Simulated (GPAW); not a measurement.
# Surface energy and work function of Ba(100) from slabs of 4 to 14 layers (LDA)

How do energy and work function of Ba(100) films settle with thickness, and what surface energy follows?

**Method.** GPAW 26.7.0, plane waves at 450 eV with PAW setups; symmetric 1×1 slabs cut at the tabulated lattice constant (two decimals; low-temperature values for the alkali metals), atoms at bulk places, 7.5 Å of vacuum on each side, one in-plane mesh for all thicknesses, Fermi-Dirac smearing of 0.1 eV. Energies are extrapolated to zero smearing and count from the program's reference atoms. Functional LDA. The cell's area is 25.200 Å².

Results, with one row withheld:

```
layers  energy (eV)  work function (eV)
     4      −7.4361                2.52
     5      −9.6212                2.54
     6     −11.8078                2.53
     7     −13.9828                2.53
     8     −16.1624                2.53
     9     −18.3428                2.53
    10     −20.5210                2.53
    11     −22.7009                2.53
    12     −24.8808                2.53
    14            ?                   ?
```

**Question.** What surface energy do these runs give, and what energy and work function should the 14-layer slab have?

A: A slab of n layers has E(n) = nε + 2Aγ once its middle is bulk-like. A line through n = 6 to 12 has the slope ε = −2.1791 eV a layer and the intercept 2Aγ = 1.2689 eV (r.m.s. residual 1.3 meV). So γ = 1.2689 / (2 × 25.200 Å²) = 0.0252 eV/Å² = 0.40 J/m², with a standard error of under 0.01 J/m² from the scatter about the line. For 14 layers: 1.2689 + 14 × (−2.1791) = −29.238 eV; the run gives −29.240 eV, 1.6 meV under the line. The work function has no such law: from 6 to 12 layers it stays at 2.53 eV, and the 14-layer slab gives 2.53 eV. The thinnest slab, 4 layers, lies −0.01 eV from that mean.

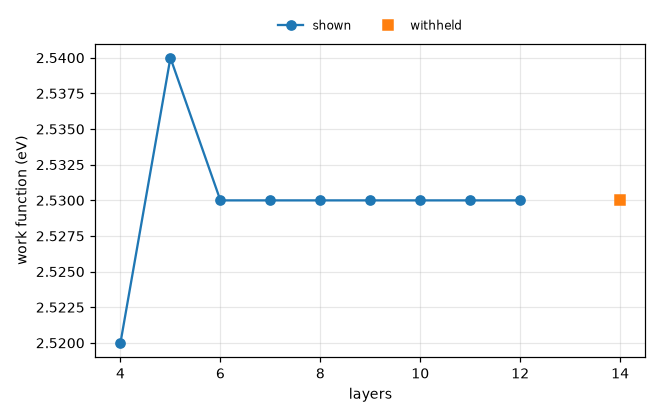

Work function against thickness.

Caveats: The surfaces are unrelaxed, so γ is an upper bound for this functional and lattice constant. The tabulated lattice constant isn't the functional's own, which strains the slab a little. Spin-orbit coupling is left out.

Measured cost of this study's runs, whether or not they are used above (GPAW, whole script, LDA, Ba, k-mesh 10×10, cutoff 450 eV), all on 1 thread of Arm Neoverse V2, shared host:

| atoms | wall time |
| --- | --- |
| 4 | 3.7 min |
| 5 | 3.9 min |
| 6 | 9.1 min |
| 7 | 8.6 min |
| 8 | 23 min |
| 9 | 17 min |
| 10 | 48 min |
| 11 | 30 min |
| 12 | 2.6 h |
| 14 | 2.8 h |

[Logs are printed without paths, hosts, clocks, repeated set-up lines and the standing remarks that a program may print on its own settings, such as how far it seeks lower states.]
